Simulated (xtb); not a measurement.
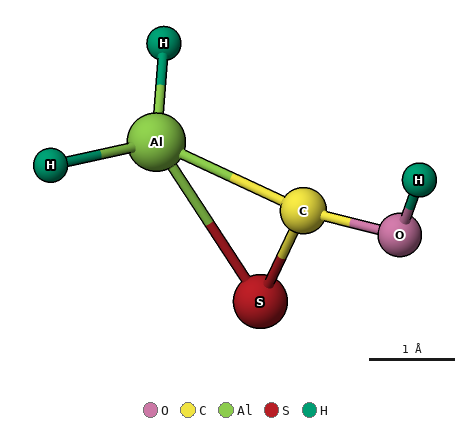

The structure (ball-and-stick view, seen at a tilt). Sticks mark near contacts. Bond lengths as drawn: Al–C 2.02 Å, Al–H 1.54 Å, Al–S 2.33 Å, C–O 1.32 Å, C–S 1.70 Å and H–O 0.97 Å.

CH3AlOS: energy and gradient calculation

The run: energy and gradient calculation of CH3AlOS. Method and program: GFN2-xTB (xtb 6.7.1).

The geometry was optimised with GFN2-xTB.

## The input (geom.xyz)
```
7
CH3AlOS
O     -1.85264     0.57052    -0.61592
C     -0.63068     0.14700    -0.34731
Al     1.14973    -0.31683     0.48895
S      0.19183    -0.64472    -1.60547
H     -2.26528     1.01213     0.14112
H      2.20548     0.79680     0.55568
H      1.20156    -1.56491     1.38297
```

## File xtb.inp
```
$chrg 0
$spin 0
$end
```

Run as:
```bash
xtb geom.xyz --gfn 2 --acc 3 --input xtb.inp --grad -P 1 > out.txt 2> xtb.err
```

## Output
```
* xtb version 6.7.1
   ID    Z sym.   atoms
    1    8 O      1
    2    6 C      2
    3   13 Al     3
    4   16 S      4
    5    1 H      5-7

           -------------------------------------------------
          |                Calculation Setup                |
           -------------------------------------------------

          program call               : xtb geom.xyz --gfn 2 --acc 3 --input xtb.inp --grad -P 1
          coordinate file            : geom.xyz
          omp threads                :                     1

           -------------------------------------------------
          |                 G F N 2 - x T B                 |
           -------------------------------------------------

      * Hamiltonian:
        H0-scaling (s, p, d)           1.850000    2.230000    2.230000
        zeta-weighting                 0.500000
      * Dispersion:
        s8                             2.700000
        a1                             0.520000
        a2                             5.000000
        s9                             5.000000
      * Repulsion:
        kExp                           1.500000    1.000000
        rExp                           1.000000
      * Coulomb:
        alpha                          2.000000
        third order                    shell-resolved
        anisotropic                    true
        a3                             3.000000
        a5                             4.000000
        cn-shift                       1.200000
        cn-exp                         4.000000
        max-rad                        5.000000

          ...................................................
          :                      SETUP                      :
          :.................................................:
          :  # basis functions                  31          :
          :  # atomic orbitals                  29          :
          :  # shells                           13          :
          :  # electrons                        22          :
          :  max. iterations                   250          :
          :  Hamiltonian                  GFN2-xTB          :
          :  restarted?                      false          :
          :  GBSA solvation                  false          :
          :  PC potential                    false          :
          :  electronic temp.          300.0000000     K    :
          :  accuracy                    3.0000000          :
          :  -> integral cutoff          0.2022879E+02      :
          :  -> integral neglect         0.3000000E-07      :
          :  -> SCF convergence          0.3000000E-05 Eh   :
          :  -> wf. convergence          0.3000000E-03 e    :
          :  Broyden damping             0.4000000          :
          :  net charge                          0          :
          :  unpaired electrons                  0          :
          ...................................................

 iter      E             dE          RMSdq      gap      omega  full diag
   1    -11.9958165 -0.119958E+02  0.141E+01    2.66       0.0  T
   2    -12.0513710 -0.555545E-01  0.108E+01    1.84       1.0  T
   3    -12.0620347 -0.106637E-01  0.601E+00    2.35       1.0  T
   4    -12.0905942 -0.285595E-01  0.232E+00    1.75       1.0  T
   5    -12.0988516 -0.825744E-02  0.115E+00    1.97       1.0  T
   6    -12.0995986 -0.746911E-03  0.695E-01    1.90       1.0  T
   7    -12.1002016 -0.603013E-03  0.125E-01    1.94       1.0  T
   8    -12.1002056 -0.404041E-05  0.537E-02    1.94       1.0  T
   9    -12.1002061 -0.496167E-06  0.237E-02    1.94       1.6  T
  10    -12.1002065 -0.420224E-06  0.806E-03    1.94       4.7  T
  11    -12.1002065 -0.100808E-07  0.498E-03    1.94       7.6  T
  12    -12.1002066 -0.214541E-07  0.787E-04    1.94      48.0  T
  13    -12.1002066 -0.387786E-09  0.200E-04    1.94     189.0  T

   *** convergence criteria satisfied after 13 iterations ***

         #    Occupation            Energy/Eh            Energy/eV
      -------------------------------------------------------------
         1        2.0000           -0.7597296             -20.6733
       ...           ...                  ...                  ...
         5        2.0000           -0.5667619             -15.4224
         6        2.0000           -0.5476181             -14.9014
         7        2.0000           -0.4949478             -13.4682
         8        2.0000           -0.4295707             -11.6892
         9        2.0000           -0.4291929             -11.6789
        10        2.0000           -0.4125080             -11.2249
        11        2.0000           -0.3847088             -10.4685 (HOMO)
        12                         -0.3133614              -8.5270 (LUMO)
        13                         -0.2134410              -5.8080
        14                         -0.1980090              -5.3881
        15                         -0.1814794              -4.9383
        16                         -0.1432038              -3.8968
       ...                                ...                  ...
        29                          0.9708575              26.4184
      -------------------------------------------------------------
                  HL-Gap            0.0713474 Eh            1.9415 eV
             Fermi-level           -0.3490351 Eh           -9.4977 eV

 SCC (total)                   0 d,  0 h,  0 min,  0.005 sec
 SCC setup                      ...        0 min,  0.000 sec (  2.178%)
 Dispersion                     ...        0 min,  0.000 sec (  0.547%)
 classical contributions        ...        0 min,  0.000 sec (  0.240%)
 integral evaluation            ...        0 min,  0.001 sec ( 17.304%)
 iterations                     ...        0 min,  0.003 sec ( 52.326%)
 molecular gradient             ...        0 min,  0.001 sec ( 25.454%)
 printout                       ...        0 min,  0.000 sec (  1.819%)

         :::::::::::::::::::::::::::::::::::::::::::::::::::::
         ::                     SUMMARY                     ::
         :::::::::::::::::::::::::::::::::::::::::::::::::::::
         :: total energy             -12.026712552884 Eh    ::
         :: gradient norm              0.000069736793 Eh/a0 ::
         :: HOMO-LUMO gap              1.941461814604 eV    ::
         ::.................................................::
         :: SCC energy               -12.100204538398 Eh    ::
         :: -> isotropic ES            0.041921581268 Eh    ::
         :: -> anisotropic ES          0.005755804430 Eh    ::
         :: -> anisotropic XC         -0.002440965560 Eh    ::
         :: -> dispersion             -0.004187801329 Eh    ::
         :: repulsion energy           0.073491985514 Eh    ::
         :: add. restraining           0.000000000000 Eh    ::
         :: total charge               0.000000000000 e     ::
         :::::::::::::::::::::::::::::::::::::::::::::::::::::

           -------------------------------------------------
          |                Property Printout                |
           -------------------------------------------------

    * Orbital Energies and Occupations

         #    Occupation            Energy/Eh            Energy/eV
      -------------------------------------------------------------
         1        2.0000           -0.7597296             -20.6733
         2        2.0000           -0.7260764             -19.7575
         3        2.0000           -0.6622640             -18.0211
         4        2.0000           -0.6067194             -16.5097
         5        2.0000           -0.5667619             -15.4224
         6        2.0000           -0.5476181             -14.9014
         7        2.0000           -0.4949478             -13.4682
         8        2.0000           -0.4295707             -11.6892
         9        2.0000           -0.4291929             -11.6789
        10        2.0000           -0.4125080             -11.2249
        11        2.0000           -0.3847088             -10.4685 (HOMO)
        12                         -0.3133614              -8.5270 (LUMO)
        13                         -0.2134410              -5.8080
        14                         -0.1980090              -5.3881
        15                         -0.1814794              -4.9383
        16                         -0.1432038              -3.8968
        17                         -0.1318083              -3.5867
        18                         -0.1137211              -3.0945
        19                         -0.0257035              -0.6994
        20                          0.0059891               0.1630
        21                          0.0254060               0.6913
        22                          0.0454211               1.2360
       ...                                ...                  ...
        29                          0.9708575              26.4184
      -------------------------------------------------------------
                  HL-Gap            0.0713474 Eh            1.9415 eV
             Fermi-level           -0.3490351 Eh           -9.4977 eV

     #   Z          covCN         q      C6AA      α(0)
     1   8 O        1.689    -0.293    18.873     5.865
     2   6 C        2.662     0.066    26.508     8.424
     3  13 Al       3.425     0.346    93.870    19.743
     4  16 S        1.831    -0.150   147.371    20.433
     5   1 H        0.805     0.319     0.668     1.283
     6   1 H        0.883    -0.144     7.393     4.256
     7   1 H        0.883    -0.144     7.392     4.256

 Mol. C6AA /au·bohr⁶  :       1383.892689
 Mol. C8AA /au·bohr⁸  :      60603.752210
 Mol. α(0) /au        :         64.260220

Wiberg/Mayer (AO) data.
largest (>0.10) Wiberg bond orders for each atom

 ---------------------------------------------------------------------------
     #   Z sym  total        # sym  WBO       # sym  WBO       # sym  WBO
 ---------------------------------------------------------------------------
     1   8 O    2.329 --     2 C    1.279     5 H    0.874     4 S    0.140
     2   6 C    3.570 --     4 S    1.499     1 O    1.279     3 Al   0.754
     3  13 Al   3.264 --     7 H    0.890     6 H    0.890     2 C    0.754
                             4 S    0.695
     4  16 S    2.402 --     2 C    1.499     3 Al   0.695     1 O    0.140
     5   1 H    0.898 --     1 O    0.874
     6   1 H    0.979 --     3 Al   0.890
     7   1 H    0.979 --     3 Al   0.890
 ---------------------------------------------------------------------------

Topologies differ in total number of bonds
Writing topology from bond orders to xtbtopo.mol

molecular dipole:
                 x           y           z       tot (Debye)
 q only:       -0.644       0.496       0.632
   full:       -0.841       0.665       0.875       3.518
molecular quadrupole (traceless):
                xx          xy          yy          xz          yz          zz
 q only:        2.432      -2.768       0.076      -3.189       0.981      -2.507
  q+dip:        3.560      -2.728       1.135      -3.497      -0.176      -4.695
   full:        3.464      -4.213      -0.172      -4.691       1.735      -3.292

           -------------------------------------------------
          | TOTAL ENERGY              -12.026712552884 Eh   |
          | GRADIENT NORM               0.000069736793 Eh/α |
          | HOMO-LUMO GAP               1.941461814604 eV   |
           -------------------------------------------------

------------------------------------------------------------------------
------------------------------------------------------------------------
 total:
 *  cpu-time:     0 d,  0 h,  0 min,  0.016 sec
 * ratio c/w:     0.995 speedup
 SCF:
 *  cpu-time:     0 d,  0 h,  0 min,  0.005 sec
 * ratio c/w:     0.985 speedup
```

## Standard error
```
normal termination of xtb
```

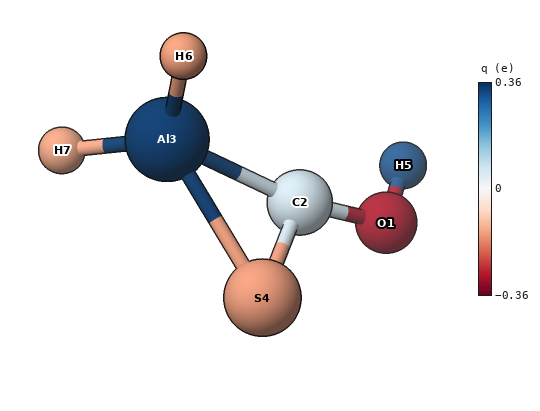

Mulliken charges, as the colour of each atom (ball-and-stick view, seen at a tilt; atoms are numbered from 1 in the order of the input). By element: O −0.29, C +0.07, Al +0.35, S −0.15 and H −0.14 to +0.32 e.

## Summary

| quantity | value |
| --- | --- |
| outcome | converged |
| electrons treated | 22 |
| total energy | −12.026713 hartree |
| dispersion energy | −0.004188 hartree |
| basis functions | 31 |
| largest force | 0.002 eV/Å |
| HOMO | −10.47 eV |
| LUMO | −8.53 eV |
| dipole moment | 3.52 D |
| hardware | 1 thread of Intel Xeon @ 2.70GHz, 189 GiB of memory available, shared host |
| peak memory | 0.07 GiB |

## Remarks

Settings noted for this run: method = gfn2-xtb; task = gradient; x = {"accuracy": 3}; geo = {"prev": "A"}.
